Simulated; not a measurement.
# GeCl2 (model cell, started as rutile): following an unstable mode, part 2 of 2

Wanted: the energy along a soft mode of GeCl2 (model cell, started as rutile) and the structure at the end.

DFT r2SCAN, scalar-relativistic, plane waves, PAW.

So far. Step 4 (The mode frozen in, largest atomic shift 0.22 Å): The run ends at a pressure of 1.85 GPa, with forces up to 0.12 eV/Å. Step 5 (Energy along the mode, all amplitudes (two of the runs …): The lowest of the steps tried is at 0.22 Å, 20.0 meV/atom below the parent; the bottom of the well need not coincide with a step.

The structure was built from a prototype and need not be the compound's stable phase.

## 6. Relaxation from the frozen mode

Starting from the lowest point found, all atoms and the cell are let go, so that strain and other modes of the same symmetry can join in.

Input file input.yaml:

```yaml
crystal:
  lattice:
    - [6.3207850091, 0.0, 0.0]
    - [0.0, 6.3207850091, 0.0]
    - [0.0, 0.0, 7.8904741693]
  atoms:
    - { symbol: Ge, position: [-0.0191294813, 0.0191294813, 0.0] }
    - { symbol: Ge, position: [0.0191294813, -0.0191294813, 0.5] }
    - { symbol: Ge, position: [0.5191294813, 0.5191294813, 0.25] }
    - { symbol: Ge, position: [0.4808705187, 0.4808705187, 0.75] }
    - { symbol: Cl, position: [0.2916012524, 0.3056865678, -0.0267158085] }
    - { symbol: Cl, position: [0.3056865678, 0.2916012524, 0.5267158085] }
    - { symbol: Cl, position: [0.6943134322, 0.7083987476, 0.0267158085] }
    - { symbol: Cl, position: [0.7083987476, 0.6943134322, 0.4732841915] }
    - { symbol: Cl, position: [0.8056865678, 0.2083987476, 0.2232841915] }
    - { symbol: Cl, position: [0.7916012524, 0.1943134322, 0.7767158085] }
    - { symbol: Cl, position: [0.2083987476, 0.8056865678, 0.2767158085] }
    - { symbol: Cl, position: [0.1943134322, 0.7916012524, 0.7232841915] }
kpoints:
  mp_grid: { grid: [4, 4, 4] }
hamiltonian:
  xc: r2scan
scf:
  occupations: { method: fixed }
output:
  forces: true
  stress: true
  eigenvalues: true
relax:
  adjacent_minimum: "off"
  f_tol: 0.002
  max_steps: 120
  cell: { stress_tol: 0.03 }
```

The run is started by

```console
dft run input.yaml --threads 8 --pin off --max-ram 14336MiB --backend cpu --events-out ev --progress --plain --runs-dir out
```

Numbers of over 12 decimals in the logs are rounded to 6 here.

Log:

```text
[...]
Crystal: 12 atoms, lattice volume = 315.243 Å³
Basis set: ecut = 500 eV, 8073 PW (Γ), exchange–correlation on 192×192×240 points (64 copies of the dense FFT grid, shifted against one another)
Bands: 68, of which v1, the nominal top of the filled ones, is band 56 counted from 1 (55 counted from 0)
Symmetry: 8 space group operations
[...]
k-points: 18 of 64
[...]
SCF iter   1: F=—  HF=-25889.624533 eV  |F-HF|=—  |Δ(HF+E_count)|=         —  Δρ=5.14e-3  dr2=5.16e-2  dr2_τ=2.44e-2  ethr=1.77e-3  ⟨swp⟩=5.0  Hψ=4007  notcnv=0  defer=169
[...]
SCF iter   7: F=-25889.672152 eV  HF=-25889.672152 eV  |F-HF|=4.51e-8  |Δ(HF+E_count)|=   3.84e-7  Δρ=3.08e-6  dr2=4.71e-8  dr2_τ=1.72e-9  ethr=8.93e-11  ⟨swp⟩=12.3  Hψ=6137  notcnv=0
SCF 1 converged in 7 iterations: F = -25889.672152 eV  dr2 = 4.71e-8
[...]
relax step   1: F+E_penalty+E_count = -25889.67215202 eV  Δ(F+E_penalty+E_count) = +0.000e0 eV  max|allowed force component| = 1.156e-1 eV/Å  Δτ_max = 0.0000 Å  P = +1.850 GPa  Ω = 315.243 Å³  (7 SCF iters, dr2 threshold 1.00e-7 eV, accepted)
Crystal: 12 atoms, lattice volume = 343.896 Å³
Basis set: ecut = 500 eV, 8697 PW (Γ), exchange–correlation on 192×192×240 points (64 copies of the dense FFT grid, shifted against one another)
[...]
iter 1 solved again at ethr=2.34e-4 eV; its pass at ethr=3.10e-3 eV (dr2=2.62e-1 eV) is discarded
[...]
SCF iter   7: F=-25889.884600 eV  HF=-25889.884599 eV  |F-HF|=7.89e-7  |Δ(HF+E_count)|=   8.53e-6  Δρ=1.16e-5  dr2=7.65e-7  dr2_τ=3.05e-8  ethr=1.07e-9  ⟨swp⟩=9.3  Hψ=6304  notcnv=0
SCF 2 converged in 7 iterations: F = -25889.884600 eV  dr2 = 7.65e-7
[...]
relax step   2: F+E_penalty+E_count = -25889.88460025 eV  Δ(F+E_penalty+E_count) = -2.124e-1 eV  max|allowed force component| = 2.265e-1 eV/Å  Δτ_max = 0.1009 Å  P = -0.651 GPa  Ω = 343.896 Å³  energy of the carried Pulay correction = -3.775e-3 eV  (7 SCF iters, dr2 threshold 1.20e-6 eV, accepted)
Crystal: 12 atoms, lattice volume = 345.494 Å³
Basis set: ecut = 500 eV, 8779 PW (Γ), exchange–correlation on 192×192×240 points (64 copies of the dense FFT grid, shifted against one another)
[...]
SCF iter   6: F=-25889.924326 eV  HF=-25889.924327 eV  |F-HF|=6.23e-7  |Δ(HF+E_count)|=   2.35e-6  Δρ=1.26e-5  dr2=4.65e-7  dr2_τ=1.21e-8  ethr=1.07e-9  ⟨swp⟩=11.2  Hψ=6003  notcnv=0
SCF 3 converged in 6 iterations: F = -25889.924326 eV  dr2 = 4.65e-7
[...]
relax step   3: F+E_penalty+E_count = -25889.92432592 eV  Δ(F+E_penalty+E_count) = -3.973e-2 eV  max|allowed force component| = 2.088e-1 eV/Å  Δτ_max = 0.0723 Å  P = -0.682 GPa  Ω = 345.494 Å³  energy of the carried Pulay correction = -3.976e-3 eV  (6 SCF iters, dr2 threshold 1.20e-6 eV, accepted)
[...]
relax step   4: F+E_penalty+E_count = -25890.02120298 eV  Δ(F+E_penalty+E_count) = -9.688e-2 eV  max|allowed force component| = 1.315e-1 eV/Å  Δτ_max = 0.1270 Å  P = -0.309 GPa  Ω = 348.406 Å³  energy of the carried Pulay correction = -4.339e-3 eV  (7 SCF iters, dr2 threshold 1.20e-6 eV, accepted)
[...]
relax step   5: F+E_penalty+E_count = -25890.03600421 eV  Δ(F+E_penalty+E_count) = -1.480e-2 eV  max|allowed force component| = 1.424e-1 eV/Å  Δτ_max = 0.0552 Å  P = +0.454 GPa  Ω = 354.311 Å³  energy of the carried Pulay correction = -5.067e-3 eV  (7 SCF iters, dr2 threshold 1.08e-6 eV, accepted)
[...]
relax step   6: F+E_penalty+E_count = -25890.04069285 eV  Δ(F+E_penalty+E_count) = -4.689e-3 eV  max|allowed force component| = 4.951e-2 eV/Å  Δτ_max = 0.0953 Å  P = -0.245 GPa  Ω = 357.664 Å³  energy of the carried Pulay correction = -5.475e-3 eV  (7 SCF iters, dr2 threshold 1.20e-6 eV, accepted)
[...]
relax step   7: F+E_penalty+E_count = -25890.05553495 eV  Δ(F+E_penalty+E_count) = -1.484e-2 eV  max|allowed force component| = 1.013e-2 eV/Å  Δτ_max = 0.0346 Å  P = +0.062 GPa  Ω = 353.548 Å³  energy of the carried Pulay correction = -4.974e-3 eV  (7 SCF iters, dr2 threshold 2.79e-7 eV, accepted)
[...]
relax step   8: F+E_penalty+E_count = -25890.05559822 eV  Δ(F+E_penalty+E_count) = -6.327e-5 eV  max|allowed force component| = 7.297e-3 eV/Å  Δτ_max = 0.0102 Å  P = -0.056 GPa  Ω = 355.520 Å³  energy of the carried Pulay correction = -5.215e-3 eV  (6 SCF iters, dr2 threshold 4.82e-8 eV, accepted)
[...]
relax step   9: F+E_penalty+E_count = -25890.05594314 eV  Δ(F+E_penalty+E_count) = -3.449e-4 eV  max|allowed force component| = 5.710e-4 eV/Å  Δτ_max = 0.0030 Å  P = +0.002 GPa  Ω = 354.577 Å³  energy of the carried Pulay correction = -5.100e-3 eV  (6 SCF iters, dr2 threshold 2.65e-8 eV, accepted)
Basis set: ecut = 500 eV, 8987 PW (Γ), exchange–correlation on 192×192×256 points (64 copies of the dense FFT grid, shifted against one another)
[...]
SCF iter   8: F=-25890.061689 eV  HF=-25890.061689 eV  |F-HF|=0.00e0  |Δ(HF+E_count)|=  6.91e-11  Δρ=1.88e-8  dr2=2.58e-12  dr2_τ=9.79e-14  ethr=1.00e-12  ⟨swp⟩=4.0  Hψ=3816  notcnv=0
SCF 10 converged in 8 iterations: F = -25890.061689 eV  dr2 = 2.58e-12
relax step  10: F+E_penalty+E_count = -25890.06168928 eV  Δ(F+E_penalty+E_count) = -5.746e-3 eV  max|allowed force component| = 6.098e-4 eV/Å  Δτ_max = 0.0000 Å  P = +0.002 GPa  Ω = 354.577 Å³  stress off target by 3.02e-3 GPa  SCF on the basis re-selected at this cell (its energy is not comparable with the rows above)  (8 SCF iters)
basis re-selected at this cell: Δ(F+E_penalty+E_count) = -5.746e-3 eV, ΔP = +0.000 GPa vs the last step (what re-selecting the basis moved, of the pressure what is left beyond the Pulay correction that the steps carried, after the strain that the cell walked since its last selection, with what the two solves' SCF thresholds leave and, on support functions, any second-order correction that the steps lacked; it is no measure of the basis error at this ecutwfc). The dense FFT grid was sized anew with the basis: this SCF ran on 48×48×64 points, the steps before it on 48×48×60, so part of this shift can come from that change (see relax.cell in the input reference). [rest of the remark cut]
SCF converged after 8 iterations
Free energy (F): -25890.061689 eV
[...]
Internal energy: -25890.061689 eV  (E = F + TS)
E sigma→0 (E₀):  -25890.061689 eV
Fermi energy:    1.660893 eV
[...]
--- Forces (eV/Å), atoms counted from 1 ---
  atom   1  Ge     0.00060976    -0.00060976    -0.00000000
  atom   2  Ge    -0.00060976     0.00060976    -0.00000000
  atom   3  Ge    -0.00060976    -0.00060976     0.00000000
  atom   4  Ge     0.00060976     0.00060976    -0.00000000
  atom   5  Cl    -0.00035215    -0.00009363    -0.00005647
  atom   6  Cl    -0.00009363    -0.00035215     0.00005647
  atom   7  Cl     0.00009363     0.00035215     0.00005647
  atom   8  Cl     0.00035215     0.00009363    -0.00005647
  atom   9  Cl    -0.00009363     0.00035215    -0.00005647
  atom  10  Cl    -0.00035215     0.00009363     0.00005647
  atom  11  Cl     0.00035215    -0.00009363     0.00005647
  atom  12  Cl     0.00009363    -0.00035215    -0.00005647
  max |Σ_I F_I| component: 2.52e-17 eV/Å
--- Stress (GPa, compression-positive) ---
        0.003024       0.000000       0.000000
        0.000000       0.003024       0.000000
        0.000000       0.000000       0.000480
  P = ⅓ Tr σ = 0.0022 GPa (0.022 kbar)
--- Band table (eV; the first three rows and the last of 18) ---
  k-point 0: bands = [... 52 lower, 0.3512, 0.9350, 0.9350, 1.6609, 4.8014, 5.2475, 5.2475, 5.5735, ... 8 higher]
  k-point 1: bands = [... 52 lower, 0.3188, 0.6985, 1.2582, 1.6439, 4.8726, 5.2004, 5.5364, 5.6585, ... 8 higher]
  k-point 2: bands = [... 52 lower, 0.4344, 0.4344, 1.5257, 1.5257, 5.0827, 5.0827, 5.7708, 5.7708, ... 8 higher]
  k-point 17: bands = [... 52 lower, 0.7606, 0.7606, 0.7606, 0.7606, 5.6894, 5.6894, 5.6894, 5.6894, ... 8 higher]
--- Relaxed structure (9 steps of the walk, 9 accepted, 1 SCFs on fresh bases) ---
  F+E_penalty+E_count = -25890.06168928 eV   max|allowed force component| = 6.098e-4 eV/Å   (the final SCF, on the basis selected at the relaxed cell)
  cell:  # Å, volume = 354.5766 Å³
    - [6.359626, 0, 0.0]
    - [0, 6.359626, 0]
    - [0.0, 0, 8.766916]
  atoms:
    - { symbol: Ge, position: [-0.029719, 0.029719, 0] }
    - { symbol: Ge, position: [0.029719, -0.029719, 0.500000] }
    - { symbol: Ge, position: [0.529719, 0.529719, 0.250000] }
    - { symbol: Ge, position: [0.470281, 0.470281, 0.750000] }
    - { symbol: Cl, position: [0.261203, 0.342802, -0.052703] }
    - { symbol: Cl, position: [0.342802, 0.261203, 0.552703] }
    - { symbol: Cl, position: [0.657198, 0.738797, 0.052703] }
    - { symbol: Cl, position: [0.738797, 0.657198, 0.447297] }
    - { symbol: Cl, position: [0.842802, 0.238797, 0.197297] }
    - { symbol: Cl, position: [0.761203, 0.157198, 0.802703] }
    - { symbol: Cl, position: [0.238797, 0.842802, 0.302703] }
    - { symbol: Cl, position: [0.157198, 0.761203, 0.697297] }
```

Run time: 2.9 min. Hardware: 8 threads of Arm Neoverse N1, shared host; peak memory 2.1 GiB; 22 min of CPU time.

Relaxation path:

```csv
step,energy less that of the first step (eV),largest force component (eV/Å),pressure (GPa),volume (Å³)
1,0.0000,0.1156,1.85,315.24
2,-0.2124,0.2265,-0.65,343.90
3,-0.2522,0.2088,-0.68,345.49
4,-0.3491,0.1315,-0.31,348.41
5,-0.3639,0.1424,0.45,354.31
6,-0.3685,0.0495,-0.25,357.66
7,-0.3834,0.0101,0.06,353.55
8,-0.3834,0.0073,-0.06,355.52
9,-0.3838,0.0006,0.00,354.58
10*,-0.3895,0.0006,0.00,354.58
```

Relaxation steps marked * repeat the geometry before them on a plane-wave basis chosen anew for their cell, so energy and pressure can jump there.

Forces are held to the 8 operations that the run works with; a distortion that breaks them can't arise in this run.

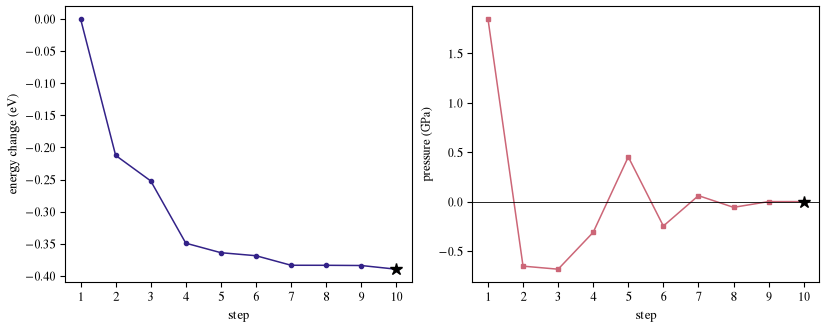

Energy and pressure along the relaxation. Stars mark steps on a basis chosen anew.

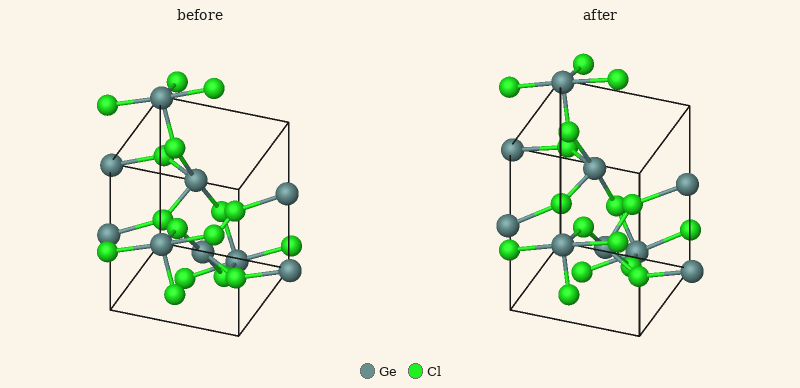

The structure before and after the relaxation, drawn at the same scale.

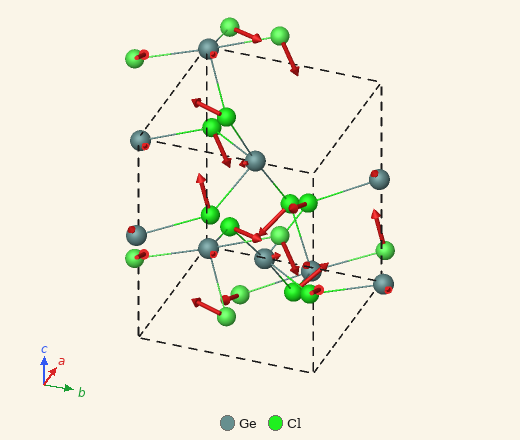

Displacements in the relaxation, exaggerated, measured against the changing cell; the longest in the cell stands for 0.38 Å. Some periodic images of atoms are drawn too.

```
conventional cell, symmetrised  before  after   change
                         a (Å)   6.321  6.360   +0.6 %
                         b (Å)   6.321  6.360   +0.6 %
                         c (Å)   7.890  8.767  +11.1 %
              volume (Å³/atom)   26.27  29.55  +12.5 %
```

The atoms that moved most (Å, as changes of fractional coordinates times the final cell):

```csv
atom,dx,dy,dz,length
Cl9,0.236,0.193,-0.228,0.381
Cl6,0.236,-0.193,0.228,0.381
Cl5,-0.193,0.236,-0.228,0.381
Cl10,-0.193,-0.236,0.228,0.381
Cl12,-0.236,-0.193,-0.228,0.381
Cl7,-0.236,0.193,0.228,0.381
Cl11,0.193,0.236,0.228,0.381
Cl8,0.193,-0.236,-0.228,0.381
```

The relaxed structure:

```cif
data_structure
_symmetry_space_group_name_H-M 'P 1'
_symmetry_Int_Tables_number 1
_cell_length_a 6.3596
_cell_length_b 6.3596
_cell_length_c 8.7669
_cell_angle_alpha 90.000
_cell_angle_beta 90.000
_cell_angle_gamma 90.000
_cell_volume 354.58
loop_
_atom_site_label
_atom_site_type_symbol
_atom_site_fract_x
_atom_site_fract_y
_atom_site_fract_z
_atom_site_occupancy
Ge1 Ge 0.97028 0.02972 0.00000 1
Ge2 Ge 0.02972 0.97028 0.50000 1
Ge3 Ge 0.52972 0.52972 0.25000 1
Ge4 Ge 0.47028 0.47028 0.75000 1
Cl5 Cl 0.26120 0.34280 0.94730 1
Cl6 Cl 0.34280 0.26120 0.55270 1
Cl7 Cl 0.65720 0.73880 0.05270 1
Cl8 Cl 0.73880 0.65720 0.44730 1
Cl9 Cl 0.84280 0.23880 0.19730 1
Cl10 Cl 0.76120 0.15720 0.80270 1
Cl11 Cl 0.23880 0.84280 0.30270 1
Cl12 Cl 0.15720 0.76120 0.69730 1
```

Numbers from this step:

```yaml
pressure: 0.002176 GPa
gap_on_the_k_mesh: 3.086 eV
volume_per_atom: 29.55 Å³
```

The distorted start has space group P4_32_12; the relaxation ends in P4_32_12.

## 7. Summary of results

```json
{
 "unstable mode of the parent": "q = (0, 0, -0.5), 105i cm⁻¹",
 "depth at the lowest point sampled": "20.0 meV/atom",
 "largest atomic shift at that point": "0.22 Å",
 "space group reached (within 0.01 Å)": "P4_32_12",
 "energy gained over the parent (first relaxation, on the mesh of the frozen mode)": "52.4 meV/atom",
 "volume per atom, phase reached": "29.5 Å³",
 "gap on the k-mesh, phase reached": "3.09 eV"
}
```

**Reading.** Along this mode the structure falls into P4_32_12, 52.4 meV/atom below the parent. At the parent's cell the well is 19.95 meV/atom deep on the steps tried, with its lowest point at a shift of 0.22 Å. Relaxing atoms and cell changes the gain by +32.46 meV/atom against the lowest step (energies at zero smearing). Most of the total comes from this relaxation. The modes of the phase reached were not computed on this path. Of the 6 patterns followed to their end from this parent, this one reaches the lowest energy. Each path keeps the symmetry of its pattern, so a lower phase may lie along a pattern not tried. The q mesh is too sparse to interpolate, so only the solved wavevectors are given. The program warns that the interpolation holds no quadrupole term, so branches close to Γ can be off in this crystal. The volume moved by more than a tenth on the k mesh of the start, so the energy gain is rough. The starting cell was built on a prototype and not taken from a measurement, so the phase need not exist.

[Logs are printed without paths, hosts, clocks, repeated set-up lines and the standing remarks that a program may print on its own settings, such as how far it seeks lower states.]

[Hosts, paths, dates, database ids (printed as entryN), source tags and the programs' standing remarks are cut or masked in the printed files.]
